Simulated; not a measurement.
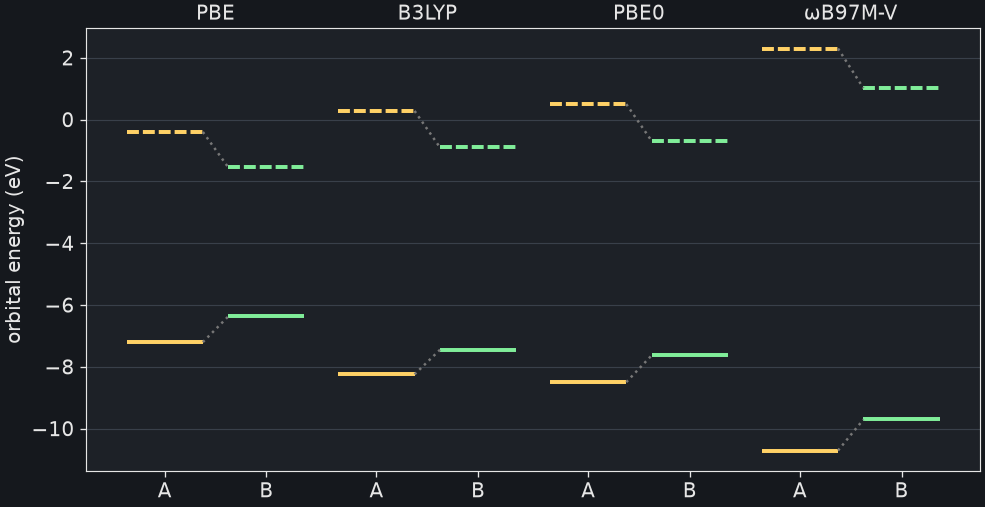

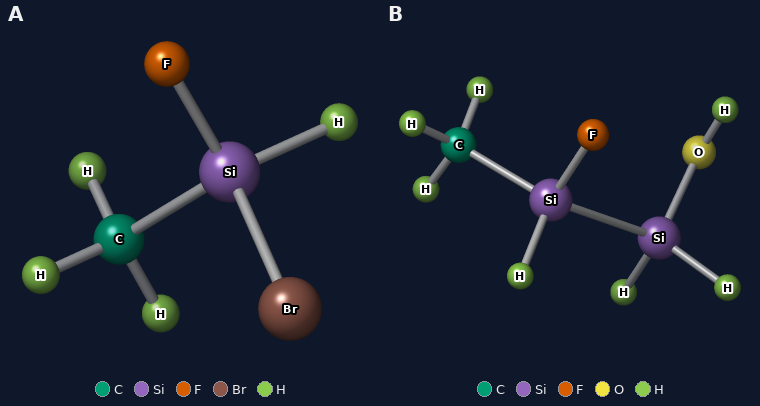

One change: A, CH₄BrFSi (SMILES C[Si@@H](F)Br), becomes B, CH₇FOSi₂ (SMILES C[Si@H](F)[SiH2]O). Br on Si is replaced by SiH₃O (bound through Si). HOMO (solid) and LUMO (dashed) computed in def2-TZVPP at PBE0-D4/def2-TZVP geometries, both minima by their frequencies, gas phase. Empty levels above zero depend strongly on the basis.

Question: What does the change do to HOMO and LUMO?

Answer: PBE: the HOMO rises by 0.83 eV, the LUMO falls by 1.15 eV, and the separation goes from 6.80 to 4.82 eV. B3LYP: the HOMO rises by 0.79 eV, the LUMO falls by 1.18 eV, and the separation goes from 8.52 to 6.55 eV. PBE0: the HOMO rises by 0.87 eV, the LUMO falls by 1.19 eV, and the separation goes from 9.00 to 6.94 eV. ωB97M-V: the HOMO rises by 1.01 eV, the LUMO falls by 1.28 eV, and the separation goes from 13.01 to 10.72 eV.

Question: Do the functionals agree on the effect?

Answer: They agree on the direction for both levels; the HOMO shift lies between 0.79 and 1.01 eV and the LUMO shift between −1.28 and −1.15 eV, while the separations themselves differ by up to 6.2 eV between functionals.

Note: one conformer of each flexible molecule.
